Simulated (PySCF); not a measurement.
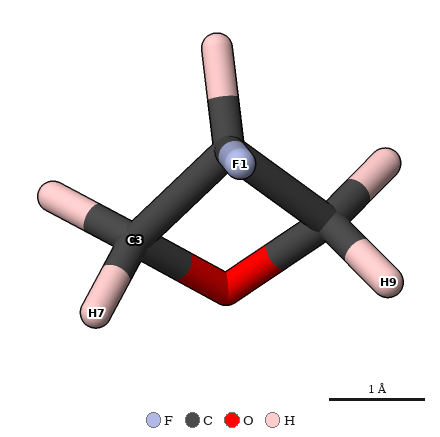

Starting structure of C₃H₅FO. The picture is a stick view, seen from a free direction.

The start comes from GFN2-xTB. Its atoms were then displaced at random by about 0.01 Å.

Computed with PySCF, PBE0-D3(BJ)/def2-SVP geometry optimisation, gas phase.

```xyz
10

F    -0.6206    1.3252   -1.1674
C    -0.2553    0.7202   -0.0222
C     1.0719   -0.0077   -0.1012
O     0.5019   -1.2306    0.2901
C    -0.8445   -0.6739    0.1955
H    -0.3743    1.4477    0.7914
H     1.5113   -0.0579   -1.1051
H     1.8788    0.3150    0.6071
H    -1.3955   -1.0423   -0.6387
H    -1.4233   -0.8168    1.1294
```

### Where does the relaxation end?

After 10 geometry steps the energy has fallen by 2.04 kcal/mol. O4 moves most after the best rigid fit: 0.046 Å. Largest moves by element: O 0.046 Å, H 0.033 Å, F 0.027 Å, C 0.025 Å. Some distances before and after: C5–H9 1.065 → 1.106 Å, O4–C5 1.460 → 1.425 Å, C3–O4 1.405 → 1.425 Å, C3–H8 1.121 → 1.103 Å. Bond angles that change, for instance: C2–C3–H7 114.9° → 111.8°. The run took 29 s on 1 thread of Arm Neoverse V1, on a shared host.

Final geometry:

```xyz
10

F    -0.6406    1.3389   -1.1788
C    -0.2481    0.7215   -0.0292
C     1.0902   -0.0115   -0.0891
O     0.4791   -1.2294    0.3295
C    -0.8264   -0.6708    0.2126
H    -0.3611    1.4315    0.8053
H     1.4877   -0.0585   -1.1196
H     1.8867    0.3225    0.5966
H    -1.3809   -1.0451   -0.6677
H    -1.4363   -0.8200    1.1193
```
